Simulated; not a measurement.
MgCO (slab)

Input

```
crystal:
  lattice:
    - [3.2945170974, 0.0, 0.0]
    - [-1.6472585487, 2.8531354995, 0.0]
    - [0.0, 0.0, 17.0]
  atoms:
    - { symbol: Mg, position: [0.3333333333, 0.6666666667, 0.2352941176] }
    - { symbol: O, position: [0.6666666667, 0.3333333333, 0.2352941176] }
    - { symbol: C, position: [0.8333333333, 0.6666666667, 0.4252941176], spin: 2.0 }
basis:
  ecutwfc: 420
kpoints:
  mp_grid: { grid: [9, 9, 1] }
hamiltonian:
  xc: pbe
  pseudopotentials: { kind: paw, paw: { folder: soft_1 } }
  dispersion: d3bj
scf:
  occupations: { method: gaussian, width: 0.05 }
output:
  forces: true
  eigenvalues: true
  populations: true
  write_density: true
  write_potential: true
  elf: true
  volumetric_format: npy
magnetization:
  spin_polarized: true
efield:
  axis: 3
  dipole_correction: true
  ramp_width: 0.04
```

Command:

```sh
dft run input.yaml --threads 1 --pin off --max-ram 3072MiB --backend cpu --events-out ev --progress --plain --runs-dir out
```

A point of a scan over the structure, not its minimum; not relaxed (largest force 0.3 eV/Å); PAW files of the earlier set (soft_1); spin-polarised.

These are results of DFT PBE+D3(BJ), scalar-relativistic, plane waves, PAW, not measurements.

In a PAW calculation such maps are meaningful between the atoms, not at the nuclei.

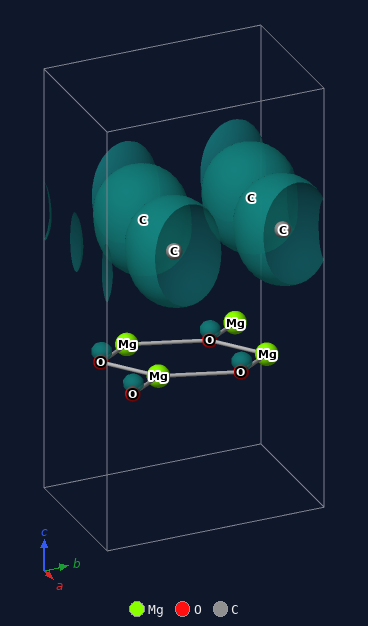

Figure 1. Isosurfaces of the magnetisation density (up minus down) at +0.06 (teal) and −0.06 e/Å³ (pink), seen slightly off an axis. Sticks mark near contacts.

> Which atoms carry the moments, and with what signs?

The spin density sits on C: +1.7 μB in one cell of 3 atoms: a single local moment. The cell of the calculation (3 atoms) carries 2.0 μB of net spin moment. Only one sign reaches the isovalue.

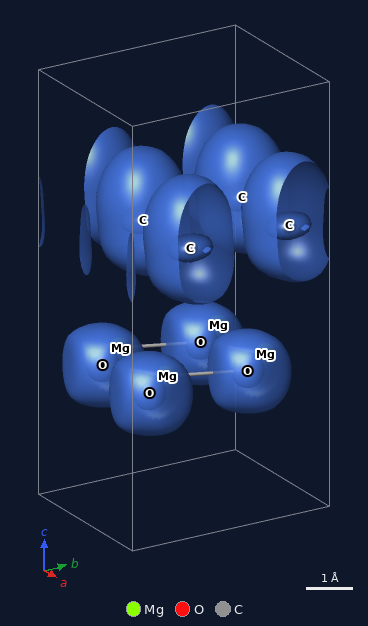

Figure 2. Isosurface of the electron localisation function at 0.7 (blue), seen slightly off an axis. Only the valence region is drawn (cores and ρ < 0.01 e/Å³ removed). Sticks mark near contacts.

> What do the ELF domains correspond to?

At this value the surface marks out one region wrapped around C (its valence shell) and one region wrapped around O (its valence shell), counted in one cell of 3 atoms. Counts are for one cell; the picture repeats the cell along the surface. Profiles from the grid: Mg–O (1.90 Å): the ELF peaks at about 0.85 in the valence shell of O, 0.7 Å from its nucleus, and is about 0.40 at the midpoint. C–C (3.29 Å): the ELF is about 0.05 at the midpoint (no localised pair shows between them).

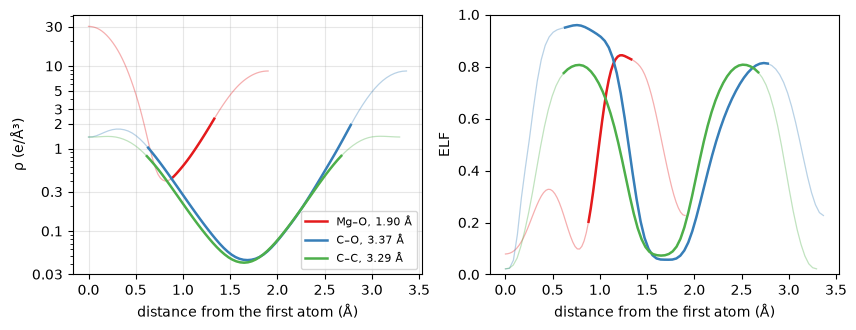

Figure 3. Valence electron density and ELF along straight lines between neighbouring atoms. Thin, pale parts lie inside the atomic spheres.

> Compare the contacts.

Mg–O (1.90 Å): the density is about 0.53 e/Å³ at the midpoint; the ELF peaks at about 0.85 in the valence shell of O, 0.7 Å from its nucleus, and is about 0.40 at the midpoint.
C–O (3.37 Å): the density is about 0.04 e/Å³ at the midpoint; the ELF is about 0.05 at the midpoint; no shared electron pair shows on this line.
C–C (3.29 Å): the density is about 0.04 e/Å³ at the midpoint; the ELF is about 0.05 at the midpoint (no shared electron pair shows on this line).

> Does the calculation make it a metal, or give it a gap?

It is gapless in this calculation (a metal or semimetal).

The PBE+D3(BJ) single point behind this (3 atoms in its input) needed 9.4 s of wall time on one thread of Intel Xeon 6975P-C (Granite Rapids), with a peak memory of 0.5 GiB. The host was shared, and the program was a development build.
